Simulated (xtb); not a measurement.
**C2H8ClNSi2: geometry relaxation (part 1 of 4)**

C2H8ClNSi2, computed with GFN2-xTB (xtb 6.7.1).

The geometry comes from this level: GFN2-xTB.

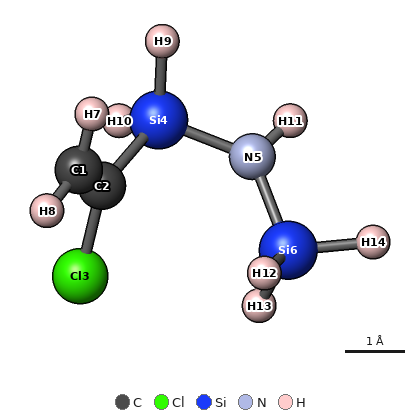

The structure as given in the input (ball-and-stick view, seen at a tilt; atoms are numbered from 1 in the order of the input). Bond lengths as drawn: C–C 1.32 Å, C–Cl 1.74 Å, C–H 1.08 Å, C–Si 1.89 Å, H–N 1.01 Å, H–Si 1.46 to 1.47 Å and N–Si 1.73 to 1.74 Å.

## Input (geom.xyz)
```
14

C      0.67334    -2.20322    -0.94268
C      0.29383    -0.94706    -1.09331
Cl     1.32601     0.14692    -1.96037
Si    -1.29134    -0.14144    -0.45007
N     -0.83529     0.87371     0.87027
Si     0.68579     1.63058     1.26095
H      0.04013    -2.89007    -0.40871
H      1.60041    -2.59351    -1.33155
H     -2.18940    -1.18140     0.05755
H     -1.89025     0.60972    -1.55910
H     -1.61917     1.22310     1.39712
H      1.69876     0.57961     1.32648
H      1.04397     2.64284     0.26510
H      0.46321     2.25024     2.56831
```

Run as:
```bash
xtb --ohess vtight -c 0 -- geom.xyz | tee xtb.out
```

## Output
```
* xtb version 6.7.1
   ID    Z sym.   atoms
    1    6 C      1, 2
    2   17 Cl     3
    3   14 Si     4, 6
    4    7 N      5
    5    1 H      7-14

           -------------------------------------------------
          |                Calculation Setup                |
           -------------------------------------------------

          program call               : xtb --ohess vtight -c 0 -- geom.xyz
          coordinate file            : geom.xyz
          omp threads                :                     1

           -------------------------------------------------
          |                 G F N 2 - x T B                 |
           -------------------------------------------------

      * Hamiltonian:
        H0-scaling (s, p, d)           1.850000    2.230000    2.230000
        zeta-weighting                 0.500000
      * Dispersion:
        s8                             2.700000
        a1                             0.520000
        a2                             5.000000
        s9                             5.000000
      * Repulsion:
        kExp                           1.500000    1.000000
        rExp                           1.000000
      * Coulomb:
        alpha                          2.000000
        third order                    shell-resolved
        anisotropic                    true
        a3                             3.000000
        a5                             4.000000
        cn-shift                       1.200000
        cn-exp                         4.000000
        max-rad                        5.000000

          ...................................................
          :                      SETUP                      :
          :.................................................:
          :  # basis functions                  50          :
          :  # atomic orbitals                  47          :
          :  # shells                           23          :
          :  # electrons                        36          :
          :  max. iterations                   250          :
          :  Hamiltonian                  GFN2-xTB          :
          :  restarted?                      false          :
          :  GBSA solvation                  false          :
          :  PC potential                    false          :
          :  electronic temp.          300.0000000     K    :
          :  accuracy                    1.0000000          :
          :  -> integral cutoff          0.2500000E+02      :
          :  -> integral neglect         0.1000000E-07      :
          :  -> SCF convergence          0.1000000E-05 Eh   :
          :  -> wf. convergence          0.1000000E-03 e    :
          :  Broyden damping             0.4000000          :
          :  net charge                          0          :
          :  unpaired electrons                  0          :
          ...................................................

 iter      E             dE          RMSdq      gap      omega  full diag
   1    -19.4038517 -0.194039E+02  0.597E+00    4.21       0.0  T
   2    -19.5010647 -0.972130E-01  0.350E+00    4.04       1.0  T
   3    -19.4973786  0.368607E-02  0.216E+00    4.11       1.0  T
   4    -19.5001047 -0.272609E-02  0.146E+00    4.10       1.0  T
   5    -19.5070766 -0.697187E-02  0.487E-01    3.98       1.0  T
   6    -19.5078968 -0.820235E-03  0.268E-01    4.05       1.0  T
   7    -19.5080657 -0.168869E-03  0.111E-01    4.06       1.0  T
   8    -19.5080946 -0.289095E-04  0.391E-02    4.06       1.0  T
   9    -19.5080955 -0.904040E-06  0.205E-02    4.06       1.3  T
  10    -19.5080960 -0.450342E-06  0.105E-02    4.06       2.5  T
  11    -19.5080961 -0.191759E-06  0.360E-03    4.06       7.4  T
  12    -19.5080962 -0.330605E-07  0.207E-03    4.07      12.9  T
  13    -19.5080962 -0.145672E-07  0.102E-03    4.06      26.2  T
  14    -19.5080962 -0.225887E-08  0.605E-04    4.07      44.2  T
  15    -19.5080962 -0.150151E-08  0.212E-04    4.06     125.8  T

   *** convergence criteria satisfied after 15 iterations ***

         #    Occupation            Energy/Eh            Energy/eV
      -------------------------------------------------------------
         1        2.0000           -1.0430638             -28.3832
       ...           ...                  ...                  ...
        12        2.0000           -0.4409042             -11.9976
        13        2.0000           -0.4292520             -11.6805
        14        2.0000           -0.4280944             -11.6490
        15        2.0000           -0.4223582             -11.4930
        16        2.0000           -0.3935888             -10.7101
        17        2.0000           -0.3931258             -10.6975
        18        2.0000           -0.3846337             -10.4664 (HOMO)
        19                         -0.2352481              -6.4014 (LUMO)
        20                         -0.1895145              -5.1570
        21                         -0.1786672              -4.8618
        22                         -0.1696230              -4.6157
        23                         -0.1653445              -4.4993
       ...                                ...                  ...
        47                          0.7746004              21.0779
      -------------------------------------------------------------
                  HL-Gap            0.1493856 Eh            4.0650 eV
             Fermi-level           -0.3099409 Eh           -8.4339 eV

 SCC (total)                   0 d,  0 h,  0 min,  0.013 sec
 SCC setup                      ...        0 min,  0.000 sec (  0.638%)
 Dispersion                     ...        0 min,  0.000 sec (  0.484%)
 classical contributions        ...        0 min,  0.000 sec (  0.142%)
 integral evaluation            ...        0 min,  0.002 sec ( 13.538%)
 iterations                     ...        0 min,  0.008 sec ( 57.103%)
 molecular gradient             ...        0 min,  0.004 sec ( 27.173%)
 printout                       ...        0 min,  0.000 sec (  0.846%)

         :::::::::::::::::::::::::::::::::::::::::::::::::::::
         ::                     SUMMARY                     ::
         :::::::::::::::::::::::::::::::::::::::::::::::::::::
         :: total energy             -19.306416374620 Eh    ::
         :: gradient norm              0.000403196351 Eh/a0 ::
         :: HOMO-LUMO gap              4.064988701109 eV    ::
         ::.................................................::
         :: SCC energy               -19.508054890786 Eh    ::
         :: -> isotropic ES            0.040673616786 Eh    ::
         :: -> anisotropic ES          0.005783245665 Eh    ::
         :: -> anisotropic XC          0.006354989036 Eh    ::
         :: -> dispersion             -0.012406334800 Eh    ::
         :: repulsion energy           0.201638516166 Eh    ::
         :: add. restraining           0.000000000000 Eh    ::
         :: total charge              -0.000000000000 e     ::
         :::::::::::::::::::::::::::::::::::::::::::::::::::::

      -----------------------------------------------------------
     |                   =====================                   |
     |                        A N C O P T                        |
     |                   =====================                   |
     |               Approximate Normal Coordinate               |
     |                Rational Function Optimizer                |
      -----------------------------------------------------------
      -----------------------------------------------------------
     |                   =====================                   |
     |                        A N C O P T                        |
     |                   =====================                   |
     |               Approximate Normal Coordinate               |
     |                Rational Function Optimizer                |
      -----------------------------------------------------------

          ...................................................
          :                      SETUP                      :
          :.................................................:
          :   optimization level         verytight          :
          :   max. optcycles                   280          :
          :   ANC micro-cycles                  20          :
          :   degrees of freedom                36          :
          :.................................................:
          :   RF solver                   davidson          :
          :   write xtbopt.log                true          :
          :   linear?                        false          :
          :   energy convergence         0.1000000E-06 Eh   :
          :   grad. convergence          0.2000000E-03 Eh/α :
          :   maxmium RF displ.          1.0000000          :
          :   Hlow (freq-cutoff)         0.1000000E-01      :
          :   Hmax (freq-cutoff)         5.0000000          :
          :   S6 in model hess.         20.0000000          :
          ...................................................

generating ANC from exact Hessian ...
Using Lindh-Hessian (1995)
 Shifting diagonal of input Hessian by    8.9845304939530080E-003
 Lowest  eigenvalues of input Hessian
    0.000000    0.000000    0.000000    0.000000    0.000000    0.000000
    0.010000    0.010504    0.012075    0.014345    0.017729    0.020021
    0.023584    0.026596    0.027975    0.028345    0.029700    0.034917
 Highest eigenvalues
    0.725994    1.084661    1.348680    1.425257    1.535226    1.874493

........................................................................
.............................. CYCLE    1 ..............................
........................................................................

 iter      E             dE          RMSdq      gap      omega  full diag
   1    -19.5080962 -0.195081E+02  0.773E-05    4.06       0.0  T
   2    -19.5080962 -0.145803E-10  0.472E-05    4.06     566.8  T
   3    -19.5080962 -0.419931E-11  0.386E-05    4.06     692.6  T
     SCC iter.                  ...        0 min,  0.002 sec
     gradient                   ...        0 min,  0.004 sec
 * total energy  :   -19.3064164 Eh     change       -0.1275602E-09 Eh
   gradient norm :     0.0004040 Eh/α   predicted     0.0000000E+00 (-100.00%)
   displ. norm   :     0.0106617 α      lambda       -0.9115532E-06
   maximum displ.:     0.0079397 α      in ANC's #4, #2, #3, ...

........................................................................
.............................. CYCLE    2 ..............................
........................................................................

 iter      E             dE          RMSdq      gap      omega  full diag
   1    -19.5080367 -0.195080E+02  0.695E-03    4.06       0.0  T
   2    -19.5080367 -0.414515E-08  0.453E-03    4.06       5.9  T
   3    -19.5080366  0.751791E-07  0.279E-03    4.06       9.6  T
   4    -19.5080367 -0.864670E-07  0.747E-04    4.06      35.8  T
   5    -19.5080367 -0.545729E-09  0.344E-04    4.06      77.6  T
     SCC iter.                  ...        0 min,  0.003 sec
     gradient                   ...        0 min,  0.004 sec
 * total energy  :   -19.3064176 Eh     change       -0.1213495E-05 Eh
   gradient norm :     0.0002122 Eh/α   predicted    -0.4546034E-06 ( -62.54%)
   displ. norm   :     0.0423574 α      lambda       -0.2868891E-05
   maximum displ.:     0.0310778 α      in ANC's #4, #2, #3, ...

........................................................................
.............................. CYCLE    3 ..............................
........................................................................

 iter      E             dE          RMSdq      gap      omega  full diag
   1    -19.5079821 -0.195080E+02  0.263E-02    4.06       0.0  T
   2    -19.5079821 -0.412050E-07  0.172E-02    4.06       1.6  T
   3    -19.5079811  0.101182E-05  0.100E-02    4.06       2.7  T
   4    -19.5079823 -0.113944E-05  0.256E-03    4.06      10.4  T
   5    -19.5079823 -0.875712E-08  0.107E-03    4.06      25.1  T
   6    -19.5079823 -0.169289E-08  0.525E-04    4.06      51.0  T
   7    -19.5079823 -0.709743E-09  0.371E-04    4.06      72.1  T
     SCC iter.                  ...        0 min,  0.004 sec
     gradient                   ...        0 min,  0.003 sec
 * total energy  :   -19.3064208 Eh     change       -0.3233833E-05 Eh
   gradient norm :     0.0003720 Eh/α   predicted    -0.1436985E-05 ( -55.56%)
   displ. norm   :     0.0383600 α      lambda       -0.1736390E-05
   maximum displ.:     0.0278922 α      in ANC's #4, #2, #3, ...

........................................................................
.............................. CYCLE    4 ..............................
........................................................................

 iter      E             dE          RMSdq      gap      omega  full diag
   1    -19.5079831 -0.195080E+02  0.241E-02    4.06       0.0  T
   2    -19.5079831 -0.199292E-07  0.151E-02    4.06       1.8  T
   3    -19.5079828  0.307039E-06  0.548E-03    4.06       4.9  T
   4    -19.5079832 -0.333501E-06  0.193E-03    4.06      13.8  T
   5    -19.5079832 -0.706216E-08  0.761E-04    4.06      35.1  T
   6    -19.5079832 -0.819266E-09  0.343E-04    4.06      77.9  T
     SCC iter.                  ...        0 min,  0.003 sec
     gradient                   ...        0 min,  0.004 sec
 * total energy  :   -19.3064229 Eh     change       -0.2054090E-05 Eh
   gradient norm :     0.0005173 Eh/α   predicted    -0.8695149E-06 ( -57.67%)
   displ. norm   :     0.0420491 α      lambda       -0.1845400E-05
   maximum displ.:     0.0298223 α      in ANC's #4, #2, #3, ...

........................................................................
.............................. CYCLE    5 ..............................
........................................................................

 iter      E             dE          RMSdq      gap      omega  full diag
   1    -19.5079963 -0.195080E+02  0.258E-02    4.06       0.0  T
   2    -19.5079963 -0.180019E-07  0.160E-02    4.06       1.7  T
   3    -19.5079963  0.583115E-08  0.254E-03    4.06      10.5  T
   4    -19.5079963  0.507613E-08  0.199E-03    4.06      13.5  T
   5    -19.5079963 -0.186513E-07  0.739E-04    4.06      36.2  T
   6    -19.5079963 -0.242602E-08  0.278E-04    4.06      96.3  T
     SCC iter.                  ...        0 min,  0.003 sec
     gradient                   ...        0 min,  0.004 sec
 * total energy  :   -19.3064249 Eh     change       -0.2031561E-05 Eh
   gradient norm :     0.0004862 Eh/α   predicted    -0.9230040E-06 ( -54.57%)
   displ. norm   :     0.0474556 α      lambda       -0.1844701E-05
   maximum displ.:     0.0331708 α      in ANC's #4, #2, #3, ...

........................................................................
.............................. CYCLE    6 ..............................
........................................................................

 iter      E             dE          RMSdq      gap      omega  full diag
   1    -19.5080122 -0.195080E+02  0.288E-02    4.06       0.0  T
   2    -19.5080122 -0.298496E-07  0.178E-02    4.06       1.5  T
   3    -19.5080121  0.539385E-07  0.357E-03    4.06       7.5  T
   4    -19.5080122 -0.330094E-07  0.238E-03    4.06      11.2  T
   5    -19.5080122 -0.367388E-07  0.106E-03    4.06      25.1  T
   6    -19.5080122 -0.137372E-08  0.225E-04    4.06     118.8  T
   7    -19.5080122 -0.888214E-10  0.148E-04    4.06     181.1  T
     SCC iter.                  ...        0 min,  0.004 sec
     gradient                   ...        0 min,  0.004 sec
 * total energy  :   -19.3064270 Eh     change       -0.2051057E-05 Eh
   gradient norm :     0.0002237 Eh/α   predicted    -0.9239565E-06 ( -54.95%)
   displ. norm   :     0.0408724 α      lambda       -0.1052660E-05
   maximum displ.:     0.0282101 α      in ANC's #4, #2, #3, ...

........................................................................
.............................. CYCLE    7 ..............................
........................................................................

 iter      E             dE          RMSdq      gap      omega  full diag
   1    -19.5080286 -0.195080E+02  0.253E-02    4.06       0.0  T
   2    -19.5080286 -0.222709E-07  0.157E-02    4.06       1.7  T
   3    -19.5080286  0.464323E-07  0.323E-03    4.06       8.3  T
   4    -19.5080286 -0.313336E-07  0.209E-03    4.06      12.8  T
   5    -19.5080286 -0.269581E-07  0.954E-04    4.06      28.0  T
   6    -19.5080286 -0.111242E-08  0.207E-04    4.06     128.8  T
     SCC iter.                  ...        0 min,  0.003 sec
     gradient                   ...        0 min,  0.004 sec
 * total energy  :   -19.3064280 Eh     change       -0.1034057E-05 Eh
   gradient norm :     0.0001104 Eh/α   predicted    -0.5276021E-06 ( -48.98%)
   displ. norm   :     0.0294669 α      lambda       -0.4585498E-06
   maximum displ.:     0.0194823 α      in ANC's #4, #2, #1, ...
```

Timing: the xtb run behind this (14 atoms in its input) took 1.1 s of wall time on one thread of Intel Xeon Platinum 8488C (Sapphire Rapids). The host was shared, so the time is rough.
